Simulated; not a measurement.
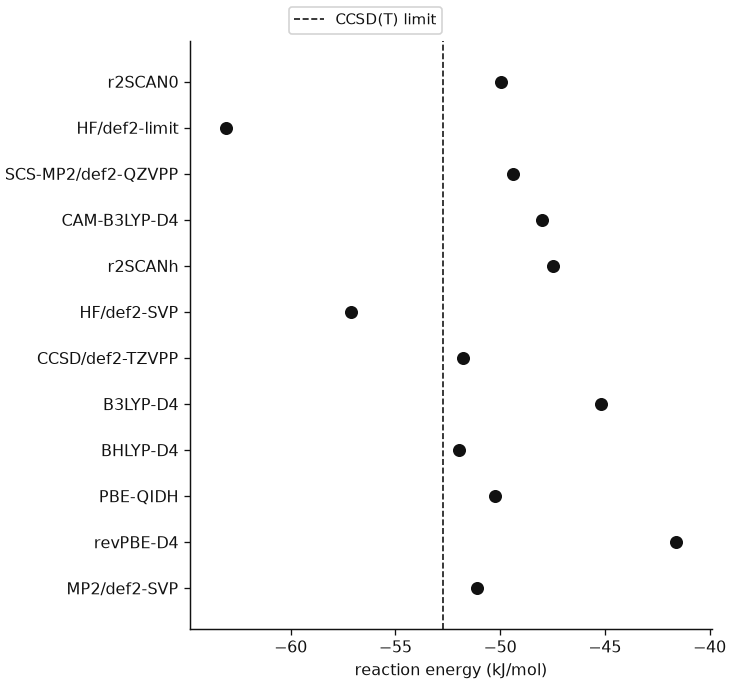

Electronic reaction energy of CH₅NOZn (C[O][Zn][NH2]) + SnHBrCl₂ ([Cl][SnH]([Cl])[Br]) → ZnNH₂Br ([NH2][Zn][Br]) + CH₄Cl₂OSn (C[O][SnH]([Cl])[Cl]) (SMILES in brackets) at several levels (functionals in def2-TZVPP unless a basis is named), isolated molecules at PBE0-D4 triple-zeta geometries, minima by their frequencies, no zero-point or thermal terms. The line is frozen-core CCSD(T) at the basis limit (MP2 extrapolated from triple and quadruple zeta, plus CCSD(T) less MP2 in a smaller set). Choice of cores on heavy atoms: Zn/Cu 3s3p. PBE-QIDH holds a correlation term that converges slowly with the basis, so part of the distance to the limit is basis error. No dispersion term is added to r2SCAN0, r2SCANh and PBE-QIDH. The distance of SCS-MP2/def2-QZVPP, HF/def2-SVP, CCSD/def2-TZVPP and MP2/def2-SVP to the limit includes basis error. Core potentials past Kr.

Q: What range do the values span, the line included?

A: From −63.1 kJ/mol (HF/def2-limit) to −41.6 kJ/mol (revPBE-D4).

Q: Which level comes closest to the line (CCSD(T) limit), and which misses most?

A: Closest BHLYP-D4 (−52.0 kJ/mol), against −52.7 kJ/mol; farthest revPBE-D4 (−41.6 kJ/mol).

Note: no scalar relativity up to krypton; outer-core shells are correlated without core-valence functions, which makes the correlated values less sure; spin-orbit coupling is left out, and with Sn it can shift these values; one conformer of each flexible molecule.
